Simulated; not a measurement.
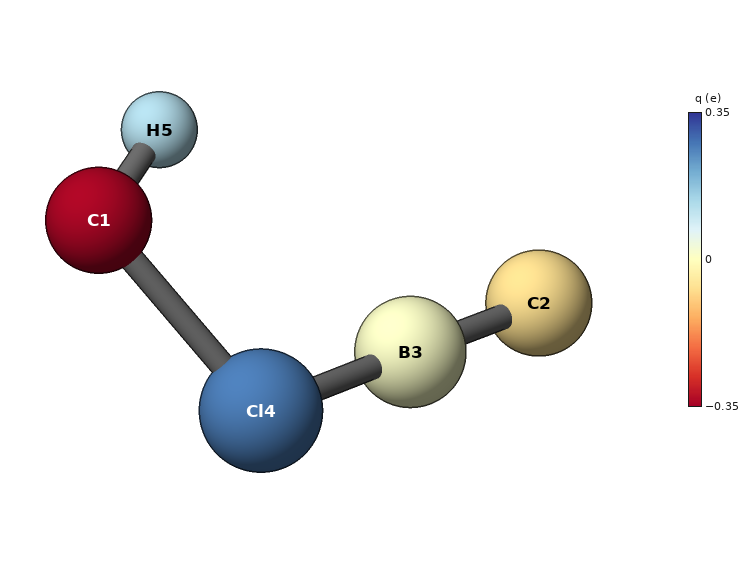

Atoms are coloured by their Mulliken charges. The species is neutral and a spin doublet. Computed geometry: PBE0-D4/def2-TZVP optimisation. No frequency run is at hand to confirm it as a minimum. Method: UKS PBE0-D4/def2-TZVP.

Question: Which atom carries the highest charge (most positive or least negative)?

Answer: Cl4 (0.27 e).

Question: And the lowest?

Answer: C1 (−0.34 e).

List the Mulliken charges.

```csv
atom,value (e)
C1,−0.34
C2,−0.07
B3,0.01
Cl4,0.27
H5,0.13
```

The determinant isn't a pure spin state (⟨S²⟩ up to 1.71).

Mulliken values depend strongly on the basis set and can even reverse the polarity of a bond.

Time and hardware: the PBE0-D4/def2-TZVP run behind this (5 atoms in its input) needed 2.7 min on 2 threads of Arm Neoverse V1. The host was shared, so the time is rough. The program was a development build.
